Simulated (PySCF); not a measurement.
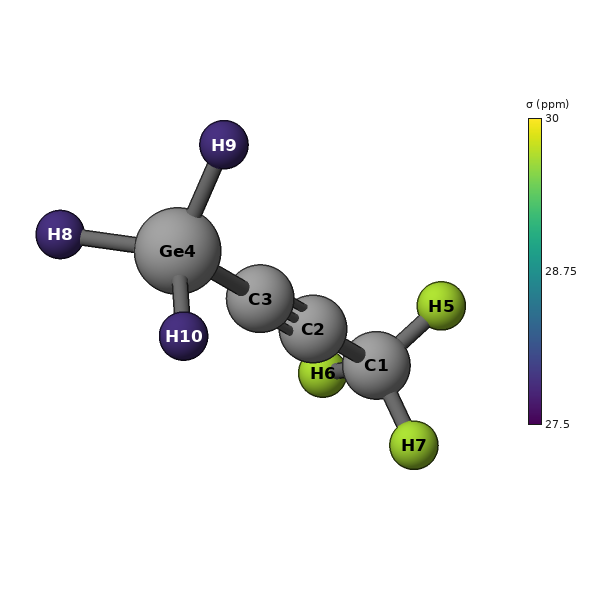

Atoms are coloured by their isotropic NMR shieldings (H only, the others grey). The computed structure is the end point of a GFN2-xTB optimisation. No frequency run is at hand to confirm it as a minimum. Level of theory: GIAO PBE0/pcSseg-1 NMR shielding, non-relativistic, gas phase (PySCF 2.14.0).

Give the isotropic NMR shieldings of the H atoms atom by atom.

| atom | σ (ppm) |
| --- | --- |
| H5 | 29.68 |
| H6 | 29.68 |
| H7 | 29.68 |
| H8 | 27.84 |
| H9 | 27.84 |
| H10 | 27.85 |

The geometry is semi-empirical. Around Ge such bond lengths and angles can be off by a tenth of an ångström or more and by several degrees, and values that hang on the shape move with them.

Run time: the PBE0/pcSseg-1 NMR shielding run behind this (10 atoms in its input) took 7.4 s (wall time) on one thread of Arm Neoverse V2, with a peak memory of 0.57 GiB. The host was shared with other jobs, which can slow a run.
